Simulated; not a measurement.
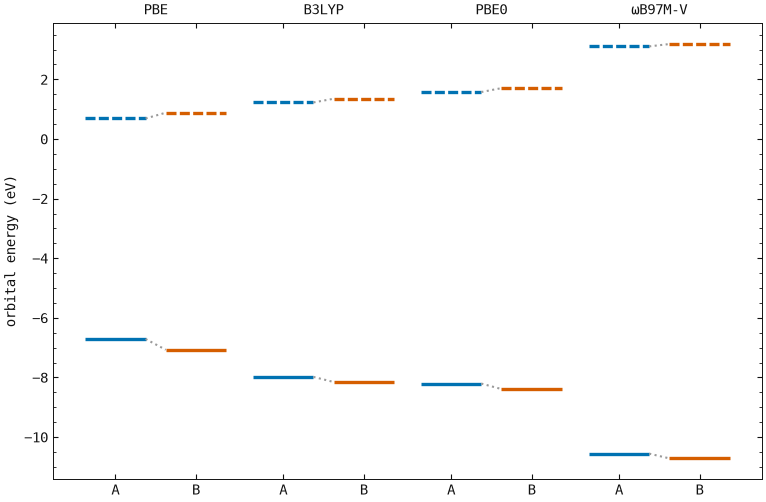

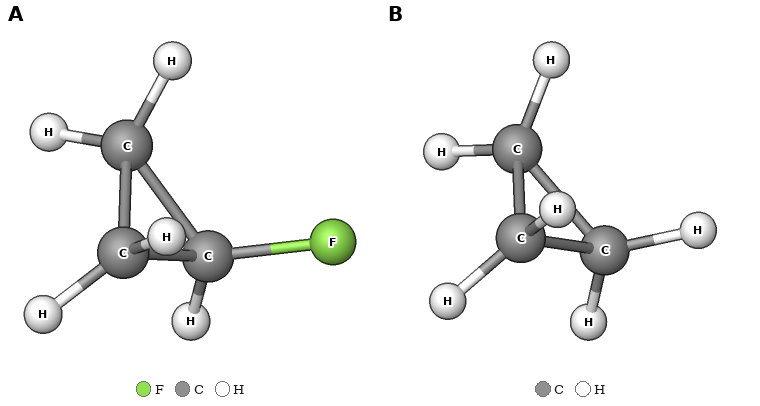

One change: A, C₃H₅F (SMILES FC1CC1), becomes B, C₃H₆ (SMILES C1CC1). F on C is replaced by H. HOMO (solid) and LUMO (dashed) computed in def2-TZVPP at PBE0-D4/def2-TZVP geometries, both minima by their frequencies, gas phase. Empty levels above zero depend strongly on the basis.

> What does the change do to HOMO and LUMO?

PBE: the HOMO falls by 0.36 eV, the LUMO rises by 0.19 eV, and the separation goes from 7.40 to 7.95 eV. B3LYP: the HOMO falls by 0.17 eV, the LUMO rises by 0.12 eV, and the separation goes from 9.21 to 9.50 eV. PBE0: the HOMO falls by 0.18 eV, the LUMO rises by 0.13 eV, and the separation goes from 9.78 to 10.10 eV. ωB97M-V: the HOMO falls by 0.16 eV, the LUMO rises by 0.08 eV, and the separation goes from 13.66 to 13.90 eV.

> Do the functionals agree on the effect?

They agree on the direction for both levels; the HOMO shift lies between −0.36 and −0.16 eV and the LUMO shift between 0.08 and 0.19 eV, while the separations themselves differ by up to 6.3 eV between functionals.
